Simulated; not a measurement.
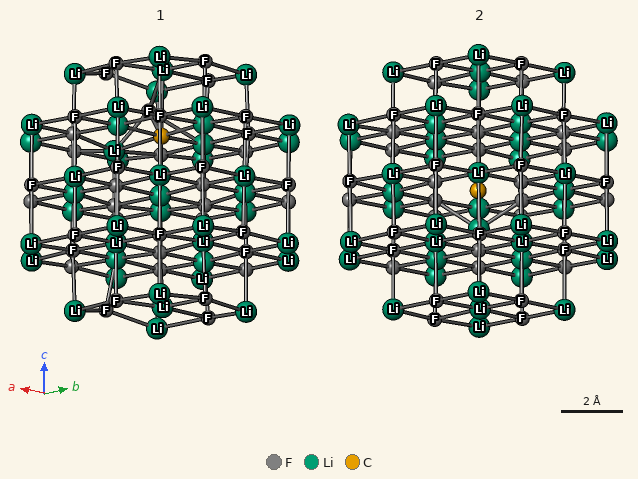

Two geometries of a defect cell of composition F₃₂Li₃₂C (cell charge −1), drawn at one scale. One is the start of a relaxation, the other its converged end. A ball-and-stick model of the atoms within 5.0 Å of the atom that moves most (axes of the cell of the calculation (origin shifted)), seen from a free direction.

The calculation used DFT, PBEsol, PAW, plane waves. Set-up: plane-wave cutoff 420 eV; k-point mesh 1 × 1 × 1; mesh shifted by (0.25, 0.25, 0.25); collinear spin; atoms relaxed in a fixed cell; force threshold 0.03 eV/Å; at most 80 steps.

### Which of the two is the end point?

Structure 1 is the relaxed one. The atoms of the start lie slightly off their symmetric places, so part of the fall in energy undoes that. The energy falls by 10.157 eV per cell of the calculation in 15 geometry steps. The largest force component goes from 5 to 0.02 eV/Å. The largest move is that of the C atom, 1.82 Å along +c. By element the largest moves are C 1.82 Å, Li 1.57 Å, F 1.31 Å. The lattice vectors keep their values. Some distances before and after: C–Li 4.018 → 2.196 Å, F–Li 1.753 → 3.392 Å, F–Li 3.500 → 2.093 Å, F–Li 3.289 → 2.053 Å. New bonds form, among them: C–F (1.98 → 1.50 Å), C–Li (2.78 → 2.09 Å), C–Li (2.81 → 2.04 Å), C–Li (2.83 → 1.99 Å). Bonds break, among them: F–Li (1.75 → 3.39 Å), F–Li (1.94 → 2.69 Å), F–Li (1.99 → 2.80 Å), F–Li (2.00 → 3.14 Å). Bond angles that change, for instance: F–Li–C 72.6° → 173.5°, Li–F–Li 90.2° → 147.5°, F–Li–F 176.8° → 120.1°. The run may lie on a higher electronic state than the lowest, so the end point isn't shown to be the ground-state structure.

Limits of the set-up: the periodic images lie only 8.0 Å apart, so the values are limited by the cell's size; the cell is charged, on a uniform background, and energies carry no finite-size correction.

Timing: the PBEsol relaxation behind this (65 atoms in its input) took 14 s on one NVIDIA GB200 GPU, with 8 threads of Arm Neoverse V2. The command was `dft run in.yaml --threads 8 --pin off --max-ram 118750MiB --runs-dir r --events-out ev --progress --plain --backend cuda --devices 0, --max-vram 170GiB`. The host was shared, so the time is rough. The program was a development build.
